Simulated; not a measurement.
# C6H7N (SMILES Cc1ccncc1): CCSD/6-31G(d) (spherical functions)

What is the energy change on altering one bond length of C6H7N at CCSD/6-31G* (spherical functions)? 

Program for the calculation: unnamed code.

48 further runs of the same task are left out: 48 set aside as unsound or not needed. Runs told in other sessions of the task aren't counted.

## Step 1: The molecule

The species is C6H7N (14 atoms), meant as a singlet with charge 0. SMILES: `Cc1ccncc1`. The coordinates come from a PBE0-D4/def2-TZVP relaxation.

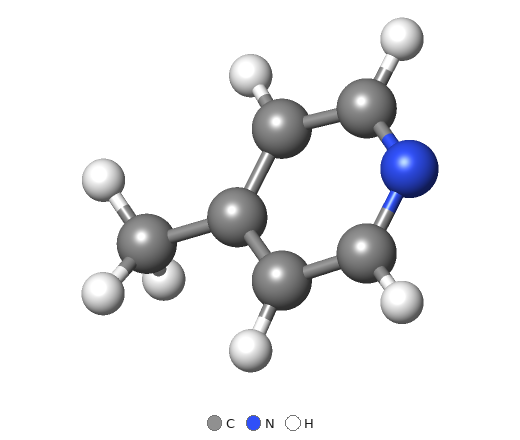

Viewed from a chosen angle; carbon grey, nitrogen blue, hydrogen white.

## Step 2: The energy at CCSD/6-31G(d) (spherical functions)

Input file job.yaml:

```yaml
crystal:
  periodic: [false, false, false]
  atoms:
    - {symbol: C, position_ang: [0.541870, -1.232740, 1.488780]}
    - {symbol: C, position_ang: [0.150090, -0.318230, 0.372420]}
    - {symbol: C, position_ang: [-0.655680, -0.749850, -0.674620]}
    - {symbol: C, position_ang: [-1.013820, 0.143300, -1.671650]}
    - {symbol: N, position_ang: [-0.630010, 1.414730, -1.698780]}
    - {symbol: C, position_ang: [0.142690, 1.825770, -0.699580]}
    - {symbol: C, position_ang: [0.554800, 1.011070, 0.342840]}
    - {symbol: H, position_ang: [0.605970, -2.268320, 1.150840]}
    - {symbol: H, position_ang: [-0.200610, -1.195020, 2.291820]}
    - {symbol: H, position_ang: [1.503460, -0.947210, 1.918320]}
    - {symbol: H, position_ang: [-1.001930, -1.776910, -0.717720]}
    - {symbol: H, position_ang: [-1.642380, -0.185140, -2.495360]}
    - {symbol: H, position_ang: [0.455190, 2.866310, -0.732270]}
    - {symbol: H, position_ang: [1.190340, 1.412240, 1.124970]}
basis:
  gaussian:
    orbitals: 6-31G_st_-spherical.json
correlation:
  method: ccsd
  frozen_orbitals: {C: 1, H: 0, "N": 1}
accuracy: high
scf:
  omitted_lower_state_checks: [cluster_reference, increment]
```

The basis set 6-31G* is read from a file made from the Basis Set Exchange's data (not shown).

Command:

```console
$ dft run job.yaml --threads 1 --pin off --max-ram 3480MiB --events-out events.jsonl --progress --plain --runs-dir runs
```

The program printed, shortened:

```text
Warning: RAYON_NUM_THREADS=1 ignored (pool sized by the plan → 1); use --threads N
Functional definition: HF
  name "HF"
[...]
2824 factors; integrals over basis functions are off by at most 3.2e-9 eV
[...]
mean field -7775.19515544 eV, -285.7331517460 hartree, gradient 2.4e-8 eV, S^2 0.000000; 0 other end points of the search recorded, 0 dependent functions left out; unrestricted orbitals would lower it
7 core orbitals not correlated: weight in the atoms' cores, before any rotation towards them, 1.000 or more for the frozen orbitals, at most 0.000 for the correlated occupied ones
reference -7775.19515544 eV, -285.7331517460 hartree; 18, 18 occupied and 87, 87 virtual orbitals, 2824 factors
second order -24.73139423 eV of doubles, -0.00000000 eV of singles
cycle   1  -24.97060764 eV  change   -2.4e-1 eV  update   1.3e-1
[...]
cycle  24  -25.90310921 eV  change   7.9e-10 eV  update  3.8e-10
Total energy: -7801.09826465 eV, -286.6850734516 hartree
Checks for a lower state left out: cluster_reference, increment
```

Wall time 81 s (1 thread of Arm Neoverse V1, shared host); peak memory 1.2 GiB.

## Step 3: The distorted shape at the same level

Input file molecule.yaml:

```yaml
crystal:
  periodic: [false, false, false]
  atoms:
    - {symbol: C, position_ang: [0.291870, -2.065172, 1.514932]}
    - {symbol: C, position_ang: [-0.099910, -1.150662, 0.398572]}
    - {symbol: C, position_ang: [-0.905680, -1.582282, -0.648468]}
    - {symbol: C, position_ang: [-1.263820, -0.689132, -1.645498]}
    - {symbol: N, position_ang: [-0.880010, 0.582298, -1.672628]}
    - {symbol: C, position_ang: [-0.107310, 0.993338, -0.673428]}
    - {symbol: C, position_ang: [0.304800, 0.178638, 0.368992]}
    - {symbol: H, position_ang: [0.355970, -3.100752, 1.176992]}
    - {symbol: H, position_ang: [-0.450610, -2.027452, 2.317972]}
    - {symbol: H, position_ang: [1.253460, -1.779642, 1.944472]}
    - {symbol: H, position_ang: [-1.251930, -2.609342, -0.691568]}
    - {symbol: H, position_ang: [-1.892380, -1.017572, -2.469208]}
    - {symbol: H, position_ang: [0.455190, 2.866310, -0.732270]}
    - {symbol: H, position_ang: [0.940340, 0.579808, 1.151122]}
basis:
  gaussian:
    orbitals: 6-31G_st_-spherical.json
correlation:
  method: ccsd
  frozen_orbitals: {C: 1, H: 0, "N": 1}
accuracy: high
scf:
  omitted_lower_state_checks: [cluster_reference, increment]
```

The basis set 6-31G* is read from a file made from the Basis Set Exchange's data (not shown).

Command:

```console
$ dft run molecule.yaml --threads 1 --pin off --max-ram 3480MiB --events-out events.jsonl --progress --plain --runs-dir runs
```

The program printed, shortened:

```text
Warning: RAYON_NUM_THREADS=1 ignored (pool sized by the plan → 1); use --threads N
Functional definition: HF
  name "HF"
[...]
2825 factors; integrals over basis functions are off by at most 3.3e-9 eV
[...]
mean field -7771.03212729 eV, -285.5801632833 hartree, gradient 2.0e-8 eV, S^2 0.000000; 0 other end points of the search recorded, 0 dependent functions left out; unrestricted orbitals would lower it
7 core orbitals not correlated: weight in the atoms' cores, before any rotation towards them, 1.000 or more for the frozen orbitals, at most 0.000 for the correlated occupied ones
reference -7771.03212729 eV, -285.5801632833 hartree; 18, 18 occupied and 87, 87 virtual orbitals, 2825 factors
second order -25.40457945 eV of doubles, -0.00000000 eV of singles
cycle   1  -25.54340964 eV  change   -1.4e-1 eV  update   1.5e-1
[...]
cycle  27  -26.75655715 eV  change   2.5e-10 eV  update  8.0e-10
Total energy: -7797.78868444 eV, -286.5634486221 hartree
Checks for a lower state left out: cluster_reference, increment
```

Run time: 89 s. Hardware: 1 thread of Arm Neoverse V1, shared host; peak memory 1.2 GiB.

## Step 4: Summary of results

At CCSD/6-31G* (spherical functions), 7 core orbitals frozen:

| quantity | value |
| --- | --- |
| first shape: total energy | -286.68507 Eh |
| first shape: correlation energy (7 core orbitals frozen) | -951.9 mEh |
| first shape: T1 diagnostic | 0.012 |
| distorted shape: total energy | -286.56345 Eh |
| distorted shape: correlation energy (7 core orbitals frozen) | -983.3 mEh |
| distorted shape: T1 diagnostic | 0.014 |
| energy change with the C6–H13 bond stretched from 1.087 to 1.957 Å | 3.310 eV |

One bond (distorted shape) is far stretched, which a spin-restricted single reference describes badly; a broken-symmetry solution may lie lower. With the C6–H13 bond stretched from 1.087 to 1.957 Å the energy rises by 3.31 eV (76 kcal/mol). The first shape isn't relaxed at this level, so the change isn't measured from a minimum. A restricted reference can't describe the breaking bond well at this length. The restricted solution (first shape) is unstable to spin breaking: an unrestricted one lies lower. The restricted solution (distorted shape) is unstable to spin breaking: an unrestricted one lies lower.
